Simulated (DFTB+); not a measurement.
# C7H10 (3-(cis-ethylidene)-1-cyclopentene): DFTB2-D4

Aim: the energy change on altering one bond length of C7H10 (3-(cis-ethylidene)-1-cyclopentene) at DFTB2-D4, from 2 runs. 

The calculation is run with DFTB+ 25.1.

10 further runs of the same task are left out: 1 that didn't finish, 9 set aside as unsound or not needed.

**1. The structure to begin with**

The species is C7H10 (17 atoms), meant as a singlet with charge 0. As SMILES, `C/C=C1\C=CCC1`. The coordinates come from a GFN2-xTB relaxation.

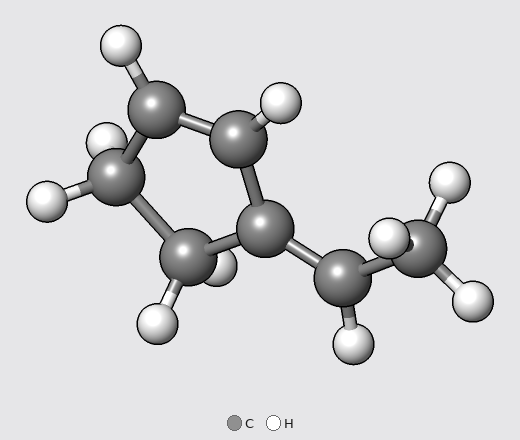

Viewed from a chosen angle; carbon grey, hydrogen white.

**2. Energy and gradient at DFTB2-D4**

input.xyz reads:

```xyz
17

C      1.930790    -1.779890    -0.419490
C      0.598330    -1.466200     0.189820
C     -0.010020    -0.282760     0.108080
C      0.472510     0.907960    -0.566180
C     -0.395320     1.911330    -0.454160
C     -1.610570     1.524080     0.329380
C     -1.353730     0.056720     0.714450
H      1.897080    -1.668940    -1.503460
H      2.698860    -1.104980    -0.041870
H      2.227560    -2.799630    -0.189590
H      0.112310    -2.269130     0.727410
H      1.414710     0.944440    -1.083610
H     -0.282900     2.901640    -0.862000
H     -2.513760     1.637280    -0.275470
H     -1.727640     2.164810     1.206900
H     -1.328460    -0.074250     1.797350
H     -2.129760    -0.602490     0.322450
```

dftb_in.hsd reads:

```
Geometry = xyzFormat {
  <<< "input.xyz"
}

Hamiltonian = DFTB {
  SCC = Yes
  SlaterKosterFiles = Type2FileNames {
    Prefix = "slakos/"
    Separator = ""
    Suffix = ".spl"
    LowerCaseTypeName = Yes
  }
  MaxAngularMomentum {
    C = "p"
    H = "s"
  }
  Charge = 0
  SCCTolerance = 1e-08
  MaxSCCIterations = 300
  Filling = Fermi {
    Temperature [K] = 300
  }
  SpinPolarisation = Colinear {
    UnpairedElectrons = 0
  }
  SpinConstants {
    ShellResolvedSpin = No
    C = -0.023
    H = -0.072
  }
  Dispersion = DftD4 {
    s6 = 1.0
    s8 = 1.2916225
    s9 = 0.0
    a1 = 0.5965326
    a2 = 4.8778602
  }
}

Analysis {
  PrintForces = Yes
}

Options {
  WriteResultsTag = Yes
}

InputVersion = 25.1
```

On the command line:

```console
$ dftb+ > run.log
```

Log:

```text
|  DFTB+ development version (commit: a23bfb2)

Reading input file 'dftb_in.hsd'
Parser version: 14

--------------------------------------------------------------------------------
Reading SK-files:
./slakos/cc.spl
./slakos/ch.spl
./slakos/hh.spl
Done.

Processed input in HSD format written to 'dftb_pin.hsd'

Starting initialization...
--------------------------------------------------------------------------------
OpenMP threads:              1
Chosen random seed:          440154506
Current stacksize:           unlimited
Mode:                        Static calculation
Self consistent charges:     Yes
SCC-tolerance:                 0.100000E-07
Max. scc iterations:                    300
Shell resolved Hubbard:      No
Spin polarisation:           Yes
Nr. of up electrons:            19.000000
Nr. of down electrons:          19.000000
Periodic boundaries:         No
Electronic solver:           Relatively robust
Mixer:                       Broyden mixer
Mixing parameter:                  0.200000
Nr. of chrg. vec. in memory:            300
Max. SCC-cycles:                        300
Electronic temperature:              0.950045E-03 H      0.258520E-01 eV
Initial charges:             Set automatically (system chrg:   0.000E+00)
Included shells:             C:  s, p
                             H:  s
Using DFT-D4 dispersion corrections
Spin coupling constants:     C   1(s)-1(s):  -0.230000E-01
                             C   1(s)-2(p):  -0.230000E-01
                             C   2(p)-1(s):  -0.230000E-01
                             C   2(p)-2(p):  -0.230000E-01
                             H   1(s)-1(s):  -0.720000E-01
Extra options:
                             Mulliken analysis
                             Force calculation
Force type                   original

--------------------------------------------------------------------------------

***  Geometry step: 0

 iSCC Total electronic   Diff electronic      SCC error
    1   -0.16149710E+02    0.00000000E+00    0.48319387E+00
    2   -0.16151896E+02   -0.16149710E+02    0.55424051E-01
    3   -0.16154673E+02   -0.21860514E-02    0.29213538E-01
    4   -0.16156129E+02   -0.27774073E-02    0.13773307E-01
    5   -0.16156190E+02   -0.14557966E-02    0.24858283E-02
    6   -0.16156192E+02   -0.61212509E-04    0.53937287E-03
    7   -0.16156192E+02   -0.14301938E-05    0.22313450E-03
    8   -0.16156192E+02   -0.63973687E-07    0.19688768E-04
    9   -0.16156192E+02   -0.22410426E-07    0.31549122E-05
   10   -0.16156192E+02   -0.17098145E-09    0.16941171E-05
   11   -0.16156192E+02   -0.26538771E-11    0.28714055E-06
   12   -0.16156192E+02   -0.18545165E-11    0.40537668E-07
   13   -0.16156192E+02   -0.10658141E-13    0.86205261E-08

Total Energy:                      -15.7768306241 H         -429.3094 eV
Extrapolated to 0K:                -15.7768306241 H         -429.3094 eV
Total Mermin free energy:          -15.7768306241 H         -429.3094 eV
Force related energy:              -15.7768306241 H         -429.3094 eV

--------------------------------------------------------------------------------
--------------------------------------------------------------------------------
SCC                                    +       0.01 ( 83.8%)       0.01 ( 81.2%)
--------------------------------------------------------------------------------
Missing                                +       0.00 ( 16.2%)       0.00 ( 18.8%)
Total                                  =       0.01 (100.0%)       0.02 (100.0%)
--------------------------------------------------------------------------------
```

detailed.out:

```text
Fermi distribution function

Calculation with static geometry

********************************************************************************
 iSCC Total electronic   Diff electronic      SCC error
   13   -0.16156192E+02   -0.10658141E-13    0.86205261E-08
********************************************************************************

 Total charge:    -0.00000000

 Atomic gross charges (e)
 Atom           Charge
    1      -0.15880301
    2      -0.12733242
    3       0.02038528
    4      -0.08899140
    5      -0.09361304
    6      -0.08469850
    7      -0.10045855
    8       0.06348527
    9       0.06321412
   10       0.05615692
   11       0.06750929
   12       0.07685153
   13       0.07485381
   14       0.05721882
   15       0.05704098
   16       0.05868696
   17       0.05849395

Nr. of electrons (up):     19.00000000
Atom populations (up)
 Atom       Population
    1       2.07940151
    2       2.06366621
    3       1.98980736
    4       2.04449570
    5       2.04680652
    6       2.04234925
    7       2.05022928
    8       0.46825737
    9       0.46839294
   10       0.47192154
   11       0.46624535
   12       0.46157423
   13       0.46257309
   14       0.47139059
   15       0.47147951
   16       0.47065652
   17       0.47075303

[... 159 lines left out ...]
Band energy:                        -7.6712347751 H         -208.7449 eV
[... 5 lines left out ...]
Spin  down
Fermi level:                        -0.1311989212 H           -3.5701 eV
Band energy:                        -7.6712347751 H         -208.7449 eV
TS:                                  0.0000000000 H            0.0000 eV
Band free energy (E-TS):            -7.6712347751 H         -208.7449 eV
Extrapolated E(0K):                 -7.6712347751 H         -208.7449 eV
Input / Output electrons (down):     19.0000000000     19.0000000000

Energy H0:                         -16.1622635523 H         -439.7976 eV
Energy SCC:                          0.0060716860 H            0.1652 eV
Energy SPIN:                         0.0000000000 H            0.0000 eV
Total Electronic energy:           -16.1561918663 H         -439.6323 eV
Repulsive energy:                    0.3860867355 H           10.5060 eV
Dispersion energy:                  -0.0067254934 H           -0.1830 eV
Total energy:                      -15.7768306241 H         -429.3094 eV
Extrapolated to 0:                 -15.7768306241 H         -429.3094 eV
Total Mermin free energy:          -15.7768306241 H         -429.3094 eV
Force related energy:              -15.7768306241 H         -429.3094 eV

Non-constrained calculation

SCC converged

Total Forces
    1     -0.012712262853      0.005116818196      0.005172273077
    2      0.019393829882     -0.016694736596     -0.004578676978
    3     -0.015977291033      0.017755745864      0.002421899324
[... 13 lines of this table left out ...]
   17     -0.007392295961     -0.005209210881     -0.001793191639

Maximal derivative component:        0.193938E-01 au

Dipole moment:   -0.09316331    0.09488104    0.01486633 au
Dipole moment:   -0.23679753    0.24116357    0.03778643 Debye
```

Wall time 0.06 s (1 thread of Intel Xeon 6975P-C (Granite Rapids), shared host).

**3. The distorted shape, same level**

mol.gen reads:

```
17 C
C H
   1  1      2.653339     -1.870450      0.064388
   2  1      1.320879     -1.556760      0.673698
   3  1      0.712529     -0.373320      0.591958
   4  1      1.195059      0.817400     -0.082302
   5  1      0.327229      1.820770      0.029718
   6  1     -0.888021      1.433520      0.813258
   7  1     -0.631181     -0.033840      1.198328
   8  2      2.619629     -1.759500     -1.019582
   9  2      3.421409     -1.195540      0.442008
  10  2      2.950109     -2.890190      0.294288
  11  2      0.834859     -2.359690      1.211288
  12  2      2.137259      0.853880     -0.599732
  13  2      0.439649      2.811080     -0.378122
  14  2     -2.513760      1.637280     -0.275470
  15  2     -1.005091      2.074250      1.690778
  16  2     -0.605911     -0.164810      2.281228
  17  2     -1.407211     -0.693050      0.806328
```

dftb_in.hsd, as its differences from that of step 2:

```diff
@@ -1,5 +1,4 @@
-Geometry = xyzFormat {
-  <<< "input.xyz"
+Geometry = GenFormat {
+  <<< "mol.gen"
 }
-
 Hamiltonian = DFTB {
@@ -16,3 +15,2 @@
   }
-  Charge = 0
   SCCTolerance = 1e-08
@@ -38,3 +36,2 @@
 }
-
 Analysis {
@@ -42,3 +39,2 @@
 }
-
 Options {
@@ -46,3 +42,4 @@
 }
-
-InputVersion = 25.1
+ParserOptions {
+  ParserVersion = 14
+}
```

On the command line:

```console
$ dftb+ > dftb.out
```

Log:

```text
|  DFTB+ development version (commit: a23bfb2)

Reading input file 'dftb_in.hsd'
Parser version: 14

--------------------------------------------------------------------------------
Reading SK-files:
./slakos/cc.spl
./slakos/ch.spl
./slakos/hh.spl
Done.

Processed input in HSD format written to 'dftb_pin.hsd'

Starting initialization...
--------------------------------------------------------------------------------
OpenMP threads:              1
Chosen random seed:          440154682
Current stacksize:           unlimited
Mode:                        Static calculation
Self consistent charges:     Yes
SCC-tolerance:                 0.100000E-07
Max. scc iterations:                    300
Shell resolved Hubbard:      No
Spin polarisation:           Yes
Nr. of up electrons:            19.000000
Nr. of down electrons:          19.000000
Periodic boundaries:         No
Electronic solver:           Relatively robust
Mixer:                       Broyden mixer
Mixing parameter:                  0.200000
Nr. of chrg. vec. in memory:            300
Max. SCC-cycles:                        300
Electronic temperature:              0.950045E-03 H      0.258520E-01 eV
[... 1 set-up line as earlier in the session ...]
Included shells:             C:  s, p
                             H:  s
Using DFT-D4 dispersion corrections
Spin coupling constants:     C   1(s)-1(s):  -0.230000E-01
                             C   1(s)-2(p):  -0.230000E-01
                             C   2(p)-1(s):  -0.230000E-01
                             C   2(p)-2(p):  -0.230000E-01
                             H   1(s)-1(s):  -0.720000E-01
Extra options:
                             Mulliken analysis
                             Force calculation
Force type                   original

--------------------------------------------------------------------------------

***  Geometry step: 0

 iSCC Total electronic   Diff electronic      SCC error
    1   -0.16024751E+02    0.00000000E+00    0.48170325E+00
    2   -0.15982137E+02   -0.16024751E+02    0.33675313E+00
    3   -0.16032867E+02    0.42613013E-01    0.88024750E-01
    4   -0.16036354E+02   -0.50729587E-01    0.16567927E-01
    5   -0.16036648E+02   -0.34871684E-02    0.10164846E-01
    6   -0.16036673E+02   -0.29331724E-03    0.77844922E-02
    7   -0.16036705E+02   -0.25922498E-04    0.81902212E-03
    8   -0.16036706E+02   -0.31934680E-04    0.24201360E-03
    9   -0.16036706E+02   -0.51140824E-06    0.29405819E-03
   10   -0.16036706E+02    0.28653702E-07    0.10530936E-04
   11   -0.16036706E+02   -0.53305072E-07    0.25005574E-05
   12   -0.16036706E+02   -0.74901862E-10    0.17613418E-05
   13   -0.16036706E+02   -0.20961011E-12    0.11110922E-05
   14   -0.16036706E+02   -0.10089707E-11    0.21821770E-06
   15   -0.16036706E+02   -0.78870244E-12    0.51089690E-07
   16   -0.16036706E+02   -0.31974423E-13    0.27117200E-07
   17   -0.16036706E+02    0.00000000E+00    0.35556952E-09

Total Energy:                      -15.6606231474 H         -426.1472 eV
Extrapolated to 0K:                -15.6606231474 H         -426.1472 eV
Total Mermin free energy:          -15.6606231474 H         -426.1472 eV
Force related energy:              -15.6606231474 H         -426.1472 eV

--------------------------------------------------------------------------------
--------------------------------------------------------------------------------
SCC                                    +       0.02 ( 85.9%)       0.02 ( 85.7%)
--------------------------------------------------------------------------------
Missing                                +       0.00 ( 14.1%)       0.00 ( 14.3%)
Total                                  =       0.02 (100.0%)       0.02 (100.0%)
--------------------------------------------------------------------------------
```

detailed.out:

```text
Fermi distribution function

Calculation with static geometry

********************************************************************************
 iSCC Total electronic   Diff electronic      SCC error
   17   -0.16036706E+02    0.00000000E+00    0.35556952E-09
********************************************************************************

 Total charge:     0.00000000

 Atomic gross charges (e)
 Atom           Charge
    1      -0.16222974
    2      -0.10816477
    3       0.01607902
    4      -0.06977580
    5      -0.07844643
    6      -0.04347026
    7      -0.09633377
    8       0.06838041
    9       0.06675220
   10       0.06015265
   11       0.07134691
   12       0.08059920
   13       0.08124062
   14      -0.10921001
   15       0.07904439
   16       0.06602422
   17       0.07801117

Nr. of electrons (up):     19.00000000
Atom populations (up)
 Atom       Population
    1       2.08111487
    2       2.05408239
    3       1.99196049
    4       2.03488790
    5       2.03922322
    6       2.02173513
    7       2.04816688
    8       0.46580980
    9       0.46662390
   10       0.46992368
   11       0.46432654
   12       0.45970040
   13       0.45937969
   14       0.55460501
   15       0.46047781
   16       0.46698789
   17       0.46099441

[... 159 lines left out ...]
Band energy:                        -7.7603753287 H         -211.1706 eV
[... 5 lines left out ...]
Spin  down
Fermi level:                        -0.1663573378 H           -4.5268 eV
Band energy:                        -7.7603753287 H         -211.1706 eV
TS:                                  0.0000000000 H            0.0000 eV
Band free energy (E-TS):            -7.7603753287 H         -211.1706 eV
Extrapolated E(0K):                 -7.7603753287 H         -211.1706 eV
Input / Output electrons (down):     19.0000000000     19.0000000000

Energy H0:                         -16.0437021507 H         -436.5713 eV
Energy SCC:                          0.0069961873 H            0.1904 eV
Energy SPIN:                         0.0000000000 H            0.0000 eV
Total Electronic energy:           -16.0367059634 H         -436.3810 eV
Repulsive energy:                    0.3831211797 H           10.4253 eV
Dispersion energy:                  -0.0070383636 H           -0.1915 eV
Total energy:                      -15.6606231474 H         -426.1472 eV
Extrapolated to 0:                 -15.6606231474 H         -426.1472 eV
Total Mermin free energy:          -15.6606231474 H         -426.1472 eV
Force related energy:              -15.6606231474 H         -426.1472 eV

Non-constrained calculation

SCC converged

Total Forces
    1     -0.012675824209      0.005084719330      0.005872753032
    2      0.021347001831     -0.019512942536     -0.005315114588
    3     -0.018049084277      0.023829981456     -0.000974671643
[... 13 lines of this table left out ...]
   17     -0.006476480837     -0.006824395664     -0.001127917748

Maximal derivative component:        0.557023E-01 au

Dipole moment:    0.61661791   -0.22303827    0.26630704 au
Dipole moment:    1.56728652   -0.56690678    0.67688503 Debye
```

Wall time 0.06 s (1 thread of Intel Xeon 6975P-C (Granite Rapids), shared host).

**4. Summary of results**

At DFTB2-D4:

```
                                                          quantity          value
                                         first shape: total energy   -15.77683 Eh
                                        first shape: dipole moment         0.34 D
                                          first shape: HOMO energy       -5.53 eV
                                          first shape: LUMO energy       -1.61 eV
                                        first shape: HOMO–LUMO gap        3.92 eV
                                    first shape: dispersion energy  -17.66 kJ/mol
                             first shape: largest force on an atom     1.337 eV/Å
                                     distorted shape: total energy   -15.66062 Eh
                                    distorted shape: dipole moment         1.80 D
                                      distorted shape: HOMO energy       -5.71 eV
                                      distorted shape: LUMO energy       -3.34 eV
                                    distorted shape: HOMO–LUMO gap        2.37 eV
                                distorted shape: dispersion energy  -18.48 kJ/mol
                         distorted shape: largest force on an atom     3.464 eV/Å
energy change with the C6–H14 bond stretched from 1.093 to 1.967 Å       3.162 eV
```

What this shows: With the C6–H14 bond stretched from 1.093 to 1.967 Å the energy rises by 3.16 eV (305 kJ/mol). The first shape isn't relaxed at this level, so the change isn't measured from a minimum. The largest force (first shape) is 1.34 eV/Å: the shape isn't a stationary point for this species at this level. The dipole (first shape) comes from point charges on the atoms alone, without atomic dipoles, so it is partial. The dipole (distorted shape) comes from point charges on the atoms alone, without atomic dipoles, so it is partial.
